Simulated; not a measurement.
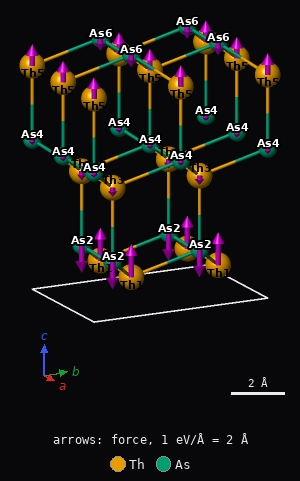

Starting geometry of a slab of composition ThAs (cut from the F-43m phase) with the computed forces as purple arrows. Style: ball-and-stick. Shown: the 2 × 2 repeat of the cell, outlined in the plane, without the vacuum, slightly off an axis.

The slab is the (1 1 1) face of ThAs.

These are results of DFT PBEsol, scalar-relativistic, plane waves, PAW, not measurements.

Input
```yaml
crystal:
  lattice:
    - [4.6334024205, 0.0, 0.0]
    - [-2.3167012102, 4.0126442021, 0.0]
    - [0.0, 0.0, 23.5121037774]
  atoms:
    - { symbol: Th, position: [0.3333333333, 0.6666666667, 0.3189846417] }
    - { symbol: As, position: [0.6666666667, 0.3333333333, 0.3592102769] }
    - { symbol: Th, position: [0.6666666667, 0.3333333333, 0.4798871824] }
    - { symbol: As, position: [0.0, 0.0, 0.5201128176] }
    - { symbol: Th, position: [0.0, 0.0, 0.6407897231] }
    - { symbol: As, position: [0.3333333333, 0.6666666667, 0.6810153583] }
basis:
  ecutwfc: 420
kpoints:
  mp_grid: { grid: [9, 9, 1] }
hamiltonian:
  xc: pbesol
scf:
  occupations: { method: gaussian, width: 0.1 }
output:
  forces: true
  eigenvalues: true
  write_density: true
  write_potential: true
  elf: true
  volumetric_format: npy
relax:
  adjacent_minimum: "off"
  f_tol: 0.02
  max_steps: 60
efield:
  axis: 3
  dipole_correction: true
  ramp_width: 0.04
```

Run as
```bash
dft run input.yaml --threads 2 --pin off --max-ram 4096MiB --backend cpu --events-out ev --progress --plain --runs-dir out
```

What follows when this structure is relaxed?

Answer. It isn't relaxed: the largest force vector, on Th1, is 0.63 eV/Å. The atoms end up moving mostly along the starting forces (cosine between the two patterns 0.87). The energy falls by 0.129 eV per cell of the calculation in 4 geometry steps. The largest force component goes from 0.63 to 0.0031 eV/Å. The largest move relative to the structure's centre is that of Th1, 0.27 Å along the normal (+c). Largest moves by element: Th 0.27 Å, As 0.10 Å. The cell stays as it was. Among the contacts that change: Th1–As2 2.837 → 2.736 Å, Th5–As6 2.837 → 2.812 Å, As4–Th5 2.837 → 2.859 Å, As2–Th3 2.837 → 2.854 Å. Among the angles between lasting bonds that change: Th1–As2–Th3 109.5° → 102.1°, Th1–As2–Th1 109.5° → 115.7°, As2–Th1–As2 109.5° → 115.7°. Cost: 89 s on 2 threads of Intel(R) Xeon(R) Platinum 8259CL CPU @ 2.50GHz (Skylake/Cascade Lake), with other jobs on the host, peak memory 0.82 GiB.
